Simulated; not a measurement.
**C19H3: molecular dynamics (part 1 of 2)**

C19H3 (slab, 22 atoms in the cell), computed with DFT PBE, scalar-relativistic, plane waves, PAW, spin-polarised.

It belongs to a series of runs on one base structure; here: dynamics from the last frame of the run before.

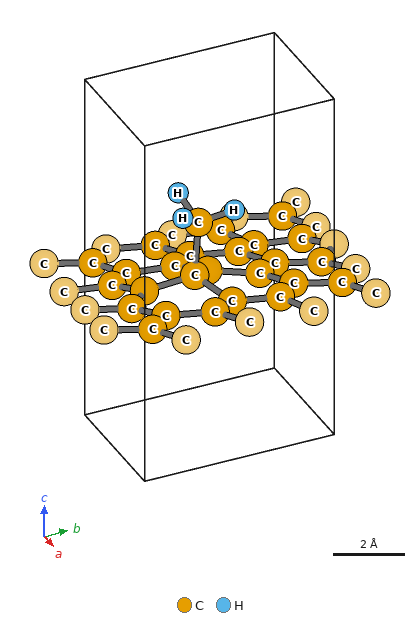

The input geometry (ball-and-stick view of the cell of the calculation, with the vacuum cut short, seen slightly off an axis; neighbours outside the cell are drawn fainter). Near neighbours in the crystal (not all of them lie inside the picture): C has 3 C at 1.36 to 1.56 Å; C has 4 C at 1.48 to 1.62 Å; C has 1 C at 1.62 Å and 3 H at 1.07 to 1.13 Å; H has 1 C at 1.07 to 1.13 Å.

## Input file
```yaml
accuracy: low
crystal:
  lattice:
    - [7.398, 0.0, 0.0]
    - [-3.699, 6.406856, 0.0]
    - [0.0, 0.0, 11.0]
  atoms:
    - { symbol: C, position: [0.02208987, 0.0355178, 0.06836576] }
    - { symbol: C, position: [0.23472958, 0.14502636, 0.06398358] }
    - { symbol: C, position: [0.011378, 0.36832121, 0.07137226] }
    - { symbol: C, position: [0.23038875, 0.48045894, 0.0689577] }
    - { symbol: C, position: [0.01279468, 0.71212623, 0.06897947] }
    - { symbol: C, position: [0.23314051, 0.8183468, 0.05611002] }
    - { symbol: C, position: [0.34620528, 0.03601936, 0.06563336] }
    - { symbol: C, position: [0.56207525, 0.13756022, 0.07647195] }
    - { symbol: C, position: [0.3347095, 0.36809514, 0.0733676] }
    - { symbol: C, position: [0.54985585, 0.47586236, 0.08689625] }
    - { symbol: C, position: [0.34632027, 0.70161717, 0.07289929] }
    - { symbol: C, position: [0.57014845, 0.82159722, 0.06676693] }
    - { symbol: C, position: [0.67855385, 0.03402512, 0.06295248] }
    - { symbol: C, position: [0.9050578, 0.14227815, 0.0709154] }
    - { symbol: C, position: [0.67060183, 0.36812937, 0.1085712] }
    - { symbol: C, position: [0.90148635, 0.49327329, 0.06451615] }
    - { symbol: C, position: [0.68117986, 0.70814346, 0.07320814] }
    - { symbol: C, position: [0.90404267, 0.81642093, 0.07296088] }
    - { symbol: C, position: [0.70393035, 0.37681297, 0.25488263], spin: 1.0 }
    - { symbol: H, position: [0.56306785, 0.31536281, 0.31662921] }
    - { symbol: H, position: [0.75952309, 0.27801326, 0.28810362] }
    - { symbol: H, position: [0.8021252, 0.53603187, 0.28548881] }
magnetization:
  spin_polarized: true
basis:
  ecutwfc: 420.0
kpoints:
  mp_grid: { grid: [2, 2, 1] }
hamiltonian:
  xc: pbe
scf:
  occupations: { method: fermi_dirac, width: 0.02 }
  lower_state_search: "off"
md:
  timestep: 0.5
  n_steps: 70
  ensemble: nve
  temperature: 1400.0
  initial_velocities: maxwell_boltzmann
  seed: 840852
```

Run on 1 thread of Intel Xeon (Sapphire Rapids), 16 GiB of memory available, shared host.

Launch command:
```bash
dft run input.yaml --threads 1 --pin off --max-ram 3072MiB --backend cpu --events-out ev --progress --plain --runs-dir out
```

## Output
```
Warning: md: disabling space-group detection — thermal motion breaks the input geometry's symmetry, so no spatial operation reduces the k-mesh or symmetrises the density; time reversal is kept, so that k and −k are solved as one point where they differ and the mesh holds both, and exact exchange and, on two spinor components, a DFT+U term hold to it where the run has them: on two components no moment then forms, and a state that bears one, which a typed moment (crystal.atoms[].spin; refused beside efield: under a hybrid functional) reaches, can lie lower, under hf by electronvolts; crystal.symmetry.detect: false (a key that needs symmetry detection or time reversal refuses this as the deck is read) with time_reversal: false beside it drops time reversal too
Engine: dft, x86_64-unknown-linux-gnu
Pseudopotentials: kind: paw
Pseudopotential: C, paw, valence charge 4, recommended cutoff 420 eV (normal), C.paw
Pseudopotential: H, paw, valence charge 1, recommended cutoff 420 eV (normal), H.paw
Functional definition: PBE
  parameter kappa = 0.804
  parameter beta = 0.06672455060314922
  exchange = pbe_x(kappa = kappa, mu = beta*pi^2/3)
  correlation = pbe_c(beta = beta)
Crystal: 22 atoms, lattice volume = 521.377 Å³
Basis set: ecut = 420 eV, 10225 PW (Γ), exchange–correlation on 100×100×150 points (8 copies of the dense FFT grid, shifted against one another)
Bands: 62, of which v1, the nominal top of the filled ones, is band 40 counted from 1 (39 counted from 0)
Symmetry: 1 space group operations
k-points: 4
Non-local potential: C, projectors of the file, l = 0: 2, l = 1: 2, l = 2: 1
Non-local potential: H, projectors of the file, l = 0: 2, l = 1: 1
PAW form: soft (Blöchl's): semilocal exchange-correlation on the pseudo side does not see the compensation charge
PAW one-centre angular grid: C, 110 points (default); XC on 64 Gauss nodes
PAW one-centre angular grid: H, 110 points (default); XC on 64 Gauss nodes
Initial density: superposition of atomic densities (neutral atoms: chi_scale 0, normalization atom)
Starting moments: Σ|m| = 1 μB on 1 of 22 sites
Initial wavefunctions: pseudopotential atomic-orbital guess
Functional: x = pbe(κ = 0.804, μ = 0.2195149727645171), c = pbe(β = 0.06672455060314922)
SCF iter   1: F=—  HF=-4824.508768 eV  |F-HF|=—  |Δ(HF+E_count)|=         —  Δρ=4.16e-2 (↑3.81e-2 ↓4.16e-2)  dr2=3.11e1  dr2_m=2.40e-1  M=0.560 μB ∫|m|=0.728 μB  β_m=0.30  ethr=3.10e-3  ⟨swp⟩=9.0  Hψ=2877  notcnv=0  defer=63
preconditioner: auto → LDOS  [metal: Δε(μ)=0.015 eV  Ē_g=16.132 eV  σ=0.020 eV  W_gap=0.18  n_scr=72 (ndim 8)  ℏωp=14.5 eV  f_vac=0.561  D(μ)=11.75/eV (n_scr^D=72)]
spin=Collinear: LDOS preconditioning applied to the charge; magnetization (m = ρ↑ − ρ↓) channel mixes plain (no charge-response kernel on spin).
SCF iter   2: F=—  HF=-4817.785057 eV  |F-HF|=—  |Δ(HF+E_count)|=    6.72e0  Δρ=2.70e-2 (↑2.52e-2 ↓2.70e-2)  dr2=1.40e1  dr2_m=1.37e-1  M=0.730 μB ∫|m|=0.892 μB  β_m=0.30  ethr=3.10e-3  ⟨swp⟩=2.1  Hψ=933  notcnv=0  defer=136
SCF iter   3: F=—  HF=-4812.535896 eV  |F-HF|=—  |Δ(HF+E_count)|=    5.25e0  Δρ=9.94e-3 (↑9.94e-3 ↓7.52e-3)  dr2=1.02e0  dr2_m=8.45e-2  M=0.923 μB ∫|m|=1.062 μB  β_m=0.30  ethr=3.10e-3  ⟨swp⟩=4.5  Hψ=986  notcnv=0  defer=132
SCF iter   4: F=—  HF=-4812.591620 eV  |F-HF|=—  |Δ(HF+E_count)|=   5.57e-2  Δρ=5.49e-3 (↑5.49e-3 ↓4.78e-3)  dr2=2.36e-1  dr2_m=5.72e-2  M=0.992 μB ∫|m|=1.249 μB  β_m=0.30  ethr=1.29e-3  ⟨swp⟩=2.9  Hψ=849  notcnv=0  defer=132
SCF iter   5: F=—  HF=-4812.674868 eV  |F-HF|=—  |Δ(HF+E_count)|=   8.32e-2  Δρ=3.84e-3 (↑3.49e-3 ↓3.84e-3)  dr2=8.96e-2  dr2_m=3.99e-2  M=1.026 μB ∫|m|=1.389 μB  β_m=0.30  ethr=2.98e-4  ⟨swp⟩=2.4  Hψ=521  notcnv=0  defer=132
SCF iter   6: F=—  HF=-4812.707862 eV  |F-HF|=—  |Δ(HF+E_count)|=   3.30e-2  Δρ=2.64e-3 (↑2.39e-3 ↓2.64e-3)  dr2=9.76e-3  dr2_m=2.77e-2  M=1.032 μB ∫|m|=1.493 μB  β_m=0.30  ethr=1.13e-4  ⟨swp⟩=2.5  Hψ=644  notcnv=0  defer=132
SCF iter   7: F=—  HF=-4812.723416 eV  |F-HF|=—  |Δ(HF+E_count)|=   1.56e-2  Δρ=2.10e-3 (↑2.02e-3 ↓2.10e-3)  dr2=1.74e-3  dr2_m=1.97e-2  M=1.026 μB ∫|m|=1.582 μB  β_m=0.30  ethr=1.24e-5  ⟨swp⟩=2.0  Hψ=686  notcnv=0  defer=132
Mixer restart at iter 7: flushing history
spin-set hold released at iteration 7 (site moments contracting): the magnetisation degrees of freedom join the quasi-Newton model from the next iteration; the mixer history was flushed
SCF iter   8: F=—  HF=-4812.734843 eV  |F-HF|=—  |Δ(HF+E_count)|=   1.14e-2  Δρ=1.77e-3 (↑1.71e-3 ↓1.77e-3)  dr2=7.99e-4  dr2_m=1.42e-2  M=1.018 μB ∫|m|=1.661 μB  β_m=0.45  ethr=2.20e-6  ⟨swp⟩=2.0  Hψ=699  notcnv=0  defer=132
SCF iter   9: F=—  HF=-4812.760138 eV  |F-HF|=—  |Δ(HF+E_count)|=   2.53e-2  Δρ=7.32e-4 (↑6.99e-4 ↓7.32e-4)  dr2=1.66e-4  dr2_m=2.42e-3  M=1.002 μB ∫|m|=1.932 μB  β_m=0.73  ethr=1.01e-6  ⟨swp⟩=3.1  Hψ=1020  notcnv=0  defer=132
SCF iter  10: F=—  HF=-4812.765167 eV  |F-HF|=—  |Δ(HF+E_count)|=   5.03e-3  Δρ=1.97e-4 (↑1.97e-4 ↓1.43e-4)  dr2=7.04e-4  dr2_m=6.39e-5  M=1.000 μB ∫|m|=2.113 μB  β_m=0.62  ethr=2.10e-7  ⟨swp⟩=3.0  Hψ=1114  notcnv=0  defer=132
SCF iter  11: F=—  HF=-4812.765064 eV  |F-HF|=—  |Δ(HF+E_count)|=   1.03e-4  Δρ=9.25e-5 (↑6.12e-5 ↓9.25e-5)  dr2=4.81e-5  dr2_m=2.43e-5  M=1.000 μB ∫|m|=2.119 μB  β_m=0.63  ethr=2.10e-7  ⟨swp⟩=3.8  Hψ=952  notcnv=0  defer=132
SCF iter  12: F=—  HF=-4812.764877 eV  |F-HF|=—  |Δ(HF+E_count)|=   1.87e-4  Δρ=4.48e-5 (↑4.48e-5 ↓3.59e-5)  dr2=1.99e-5  dr2_m=6.02e-6  M=1.000 μB ∫|m|=2.128 μB  β_m=0.58  ethr=6.09e-8  ⟨swp⟩=2.0  Hψ=718  notcnv=0  defer=132
SCF iter  13: F=—  HF=-4812.764879 eV  |F-HF|=—  |Δ(HF+E_count)|=   2.12e-6  Δρ=2.02e-5 (↑2.02e-5 ↓1.81e-5)  dr2=9.46e-7  dr2_m=1.65e-6  M=1.000 μB ∫|m|=2.132 μB  β_m=0.68  ethr=2.52e-8  ⟨swp⟩=2.0  Hψ=657  notcnv=0  defer=132
SCF iter  14: F=—  HF=-4812.764881 eV  |F-HF|=—  |Δ(HF+E_count)|=   2.41e-6  Δρ=9.12e-6 (↑8.18e-6 ↓9.12e-6)  dr2=1.30e-6  dr2_m=1.95e-7  M=1.000 μB ∫|m|=2.134 μB  β_m=0.56  ethr=1.20e-9  ⟨swp⟩=3.8  Hψ=924  notcnv=0  defer=132
iter 15 did not close the SCF: its close was put off for a magnetic moment that had not settled (scf_convergence_deferred on its scf_iter line)
SCF iter  15: F=-4812.764881 eV  HF=-4812.764881 eV  |F-HF|=3.01e-8  |Δ(HF+E_count)|=   8.62e-8  Δρ=2.92e-6 (↑2.73e-6 ↓2.92e-6)  dr2=2.07e-8  dr2_m=3.48e-8  M=1.000 μB ∫|m|=2.135 μB  β_m=0.61  ethr=1.27e-10  ⟨swp⟩=3.0  Hψ=1778  notcnv=0
iter 16 did not close the SCF: its close was put off for a magnetic moment that had not settled (scf_convergence_deferred on its scf_iter line)
SCF iter  16: F=-4812.764881 eV  HF=-4812.764881 eV  |F-HF|=4.71e-9  |Δ(HF+E_count)|=   5.25e-8  Δρ=1.26e-6 (↑1.26e-6 ↓1.10e-6)  dr2=1.25e-8  dr2_m=5.03e-9  M=1.000 μB ∫|m|=2.134 μB  β_m=0.59  ethr=2.62e-11  ⟨swp⟩=1.0  Hψ=1442  notcnv=0
iter 17 did not close the SCF: its close was put off for a magnetic moment that had not settled (scf_convergence_deferred on its scf_iter line)
SCF iter  17: F=-4812.764881 eV  HF=-4812.764881 eV  |F-HF|=7.34e-10  |Δ(HF+E_count)|=   3.25e-9  Δρ=5.28e-7 (↑5.05e-7 ↓5.28e-7)  dr2=8.85e-10  dr2_m=1.13e-9  M=1.000 μB ∫|m|=2.134 μB  β_m=0.69  ethr=1.59e-11  ⟨swp⟩=1.4  Hψ=1208  notcnv=0
SCF iter  18: F=-4812.764881 eV  HF=-4812.764881 eV  |F-HF|=8.09e-10  |Δ(HF+E_count)|=   1.73e-9  Δρ=2.40e-7 (↑2.40e-7 ↓2.11e-7)  dr2=1.09e-9  dr2_m=1.40e-10  M=1.000 μB ∫|m|=2.134 μB  ethr=1.12e-12  ⟨swp⟩=1.0  Hψ=1330  notcnv=0
SCF 1 converged in 18 iterations: F = -4812.764881 eV  dr2 = 1.09e-9
  greatest PAW one-centre occupation: 0.688 electrons in one spin orbital (limit 2), on the C atom at site 4 (counted from 0), in its partial waves of l = 0
md step     0: t =     0.00 fs  T =  1400.0 K  F+E_penalty+E_count = -4812.76488106 eV  E_kin = 3.800244 eV  conserved = -4808.96463709 eV  (18 SCF iters)
Initial density: handed on by an earlier stage of this run
Starting moments: Σ|m| = 1 μB on 1 of 22 sites; this step starts from the density that it was given
Initial wavefunctions: those handed on with the density
iter 1 solved again at ethr=3.70e-5 eV; its pass at ethr=3.10e-3 eV (dr2=2.92e-2 eV) is discarded
SCF iter   1: F=—  HF=-4812.758467 eV  |F-HF|=—  |Δ(HF+E_count)|=         —  Δρ=1.50e-3 (↑1.45e-3 ↓1.50e-3)  dr2=2.95e-2  dr2_m=1.45e-4  M=1.000 μB ∫|m|=2.131 μB  β_m=0.30  ethr=3.70e-5  ⟨swp⟩=6.5  Hψ=2344  notcnv=0
preconditioner: auto → Resta (q_TF=auto, 1.992 Å⁻¹)  ε∞=2.0  [insulator: Δε(μ)=0.308 eV  Ē_g=14.298 eV  σ=0.020 eV  W_gap=1.00  n_scr=72 (ndim 8)  ℏωp=14.5 eV  f_vac=0.611  D(μ)=0.01/eV (n_scr^D=0)  ε∞_Penn≈2.0  vacuum switching on, ρ_ref=1.5e-2 e/Å³]
spin=Collinear: Resta preconditioning applied to the charge; magnetization (m = ρ↑ − ρ↓) channel mixes plain (no charge-response kernel on spin).
[...]
md step     1: t =     0.50 fs  T =  1395.0 K  F+E_penalty+E_count = -4812.75022018 eV  E_kin = 3.786734 eV  conserved = -4808.96348592 eV  (10 SCF iters)
[... from here on the SCF iterations and repeated set-up lines of each step are left out, up to the last step ...]
md step     2: t =     1.00 fs  T =  1357.5 K  F+E_penalty+E_count = -4812.64620350 eV  E_kin = 3.684748 eV  conserved = -4808.96145592 eV  (10 SCF iters)
md step     3: t =     1.50 fs  T =  1297.4 K  F+E_penalty+E_count = -4812.48120263 eV  E_kin = 3.521835 eV  conserved = -4808.95936765 eV  (10 SCF iters)
md step     4: t =     2.00 fs  T =  1226.2 K  F+E_penalty+E_count = -4812.28614862 eV  E_kin = 3.328487 eV  conserved = -4808.95766191 eV  (10 SCF iters)
md step     5: t =     2.50 fs  T =  1153.4 K  F+E_penalty+E_count = -4812.08730109 eV  E_kin = 3.130856 eV  conserved = -4808.95644520 eV  (10 SCF iters)
md step     6: t =     3.00 fs  T =  1086.2 K  F+E_penalty+E_count = -4811.90401905 eV  E_kin = 2.948381 eV  conserved = -4808.95563827 eV  (10 SCF iters)
md step     7: t =     3.50 fs  T =  1029.4 K  F+E_penalty+E_count = -4811.74947712 eV  E_kin = 2.794354 eV  conserved = -4808.95512355 eV  (10 SCF iters)
md step     8: t =     4.00 fs  T =   986.3 K  F+E_penalty+E_count = -4811.63216527 eV  E_kin = 2.677332 eV  conserved = -4808.95483330 eV  (9 SCF iters)
md step     9: t =     4.50 fs  T =   958.6 K  F+E_penalty+E_count = -4811.55682327 eV  E_kin = 2.602055 eV  conserved = -4808.95476796 eV  (9 SCF iters)
md step    10: t =     5.00 fs  T =   946.6 K  F+E_penalty+E_count = -4811.52446952 eV  E_kin = 2.569495 eV  conserved = -4808.95497451 eV  (9 SCF iters)
md step    11: t =     5.50 fs  T =   949.1 K  F+E_penalty+E_count = -4811.53179643 eV  E_kin = 2.576278 eV  conserved = -4808.95551817 eV  (9 SCF iters)
md step    12: t =     6.00 fs  T =   963.0 K  F+E_penalty+E_count = -4811.57034867 eV  E_kin = 2.613895 eV  conserved = -4808.95645324 eV  (10 SCF iters)
md step    13: t =     6.50 fs  T =   983.0 K  F+E_penalty+E_count = -4811.62599635 eV  E_kin = 2.668236 eV  conserved = -4808.95775992 eV  (10 SCF iters)
md step    14: t =     7.00 fs  T =  1002.2 K  F+E_penalty+E_count = -4811.67974100 eV  E_kin = 2.720532 eV  conserved = -4808.95920929 eV  (10 SCF iters)
md step    15: t =     7.50 fs  T =  1013.7 K  F+E_penalty+E_count = -4811.71180985 eV  E_kin = 2.751602 eV  conserved = -4808.96020809 eV  (10 SCF iters)
md step    16: t =     8.00 fs  T =  1013.5 K  F+E_penalty+E_count = -4811.71089479 eV  E_kin = 2.751000 eV  conserved = -4808.95989440 eV  (10 SCF iters)
md step    17: t =     8.50 fs  T =  1005.1 K  F+E_penalty+E_count = -4811.68623925 eV  E_kin = 2.728364 eV  conserved = -4808.95787550 eV  (10 SCF iters)
md step    18: t =     9.00 fs  T =  1000.6 K  F+E_penalty+E_count = -4811.67139848 eV  E_kin = 2.716108 eV  conserved = -4808.95529065 eV  (10 SCF iters)
md step    19: t =     9.50 fs  T =  1013.6 K  F+E_penalty+E_count = -4811.70590655 eV  E_kin = 2.751437 eV  conserved = -4808.95446982 eV  (10 SCF iters)
md step    20: t =    10.00 fs  T =  1048.3 K  F+E_penalty+E_count = -4811.80188740 eV  E_kin = 2.845433 eV  conserved = -4808.95645418 eV  (9 SCF iters)
md step    21: t =    10.50 fs  T =  1094.2 K  F+E_penalty+E_count = -4811.92971460 eV  E_kin = 2.970099 eV  conserved = -4808.95961527 eV  (9 SCF iters)
md step    22: t =    11.00 fs  T =  1134.3 K  F+E_penalty+E_count = -4812.04071395 eV  E_kin = 3.079038 eV  conserved = -4808.96167608 eV  (9 SCF iters)
md step    23: t =    11.50 fs  T =  1156.1 K  F+E_penalty+E_count = -4812.10018294 eV  E_kin = 3.138226 eV  conserved = -4808.96195739 eV  (10 SCF iters)
md step    24: t =    12.00 fs  T =  1156.0 K  F+E_penalty+E_count = -4812.09926603 eV  E_kin = 3.138049 eV  conserved = -4808.96121724 eV  (10 SCF iters)
md step    25: t =    12.50 fs  T =  1136.6 K  F+E_penalty+E_count = -4812.04572298 eV  E_kin = 3.085345 eV  conserved = -4808.96037821 eV  (10 SCF iters)
md step    26: t =    13.00 fs  T =  1101.9 K  F+E_penalty+E_count = -4811.95079782 eV  E_kin = 2.990979 eV  conserved = -4808.95981846 eV  (10 SCF iters)
md step    27: t =    13.50 fs  T =  1055.0 K  F+E_penalty+E_count = -4811.82307785 eV  E_kin = 2.863642 eV  conserved = -4808.95943580 eV  (10 SCF iters)
md step    28: t =    14.00 fs  T =   998.5 K  F+E_penalty+E_count = -4811.66928091 eV  E_kin = 2.710286 eV  conserved = -4808.95899513 eV  (10 SCF iters)
md step    29: t =    14.50 fs  T =   935.3 K  F+E_penalty+E_count = -4811.49729988 eV  E_kin = 2.538937 eV  conserved = -4808.95836303 eV  (10 SCF iters)
md step    30: t =    15.00 fs  T =   869.6 K  F+E_penalty+E_count = -4811.31802178 eV  E_kin = 2.360474 eV  conserved = -4808.95754758 eV  (10 SCF iters)
md step    31: t =    15.50 fs  T =   806.2 K  F+E_penalty+E_count = -4811.14513409 eV  E_kin = 2.188489 eV  conserved = -4808.95664484 eV  (10 SCF iters)
md step    32: t =    16.00 fs  T =   750.7 K  F+E_penalty+E_count = -4810.99358218 eV  E_kin = 2.037791 eV  conserved = -4808.95579110 eV  (10 SCF iters)
md step    33: t =    16.50 fs  T =   708.1 K  F+E_penalty+E_count = -4810.87737922 eV  E_kin = 1.922230 eV  conserved = -4808.95514915 eV  (10 SCF iters)
md step    34: t =    17.00 fs  T =   682.3 K  F+E_penalty+E_count = -4810.80704524 eV  E_kin = 1.852141 eV  conserved = -4808.95490426 eV  (9 SCF iters)
md step    35: t =    17.50 fs  T =   674.8 K  F+E_penalty+E_count = -4810.78682554 eV  E_kin = 1.831595 eV  conserved = -4808.95523007 eV  (9 SCF iters)
md step    36: t =    18.00 fs  T =   683.8 K  F+E_penalty+E_count = -4810.81227601 eV  E_kin = 1.856082 eV  conserved = -4808.95619404 eV  (10 SCF iters)
md step    37: t =    18.50 fs  T =   704.4 K  F+E_penalty+E_count = -4810.86968880 eV  E_kin = 1.912091 eV  conserved = -4808.95759799 eV  (10 SCF iters)
md step    38: t =    19.00 fs  T =   729.7 K  F+E_penalty+E_count = -4810.93962323 eV  E_kin = 1.980778 eV  conserved = -4808.95884497 eV  (10 SCF iters)
md step    39: t =    19.50 fs  T =   754.1 K  F+E_penalty+E_count = -4811.00607951 eV  E_kin = 2.046989 eV  conserved = -4808.95909073 eV  (10 SCF iters)
md step    40: t =    20.00 fs  T =   777.5 K  F+E_penalty+E_count = -4811.06838933 eV  E_kin = 2.110431 eV  conserved = -4808.95795859 eV  (10 SCF iters)
md step    41: t =    20.50 fs  T =   806.4 K  F+E_penalty+E_count = -4811.14522494 eV  E_kin = 2.188808 eV  conserved = -4808.95641649 eV  (10 SCF iters)
md step    42: t =    21.00 fs  T =   848.5 K  F+E_penalty+E_count = -4811.25947961 eV  E_kin = 2.303145 eV  conserved = -4808.95633485 eV  (10 SCF iters)
md step    43: t =    21.50 fs  T =   903.8 K  F+E_penalty+E_count = -4811.41181952 eV  E_kin = 2.453452 eV  conserved = -4808.95836802 eV  (10 SCF iters)
md step    44: t =    22.00 fs  T =   961.8 K  F+E_penalty+E_count = -4811.57174128 eV  E_kin = 2.610748 eV  conserved = -4808.96099368 eV  (10 SCF iters)
```

The PBE dynamics run behind this (22 atoms in its input) needed 18 min of wall time on one thread of Intel Xeon Platinum 8488C (Sapphire Rapids). The machine was shared, and the program was a development build.
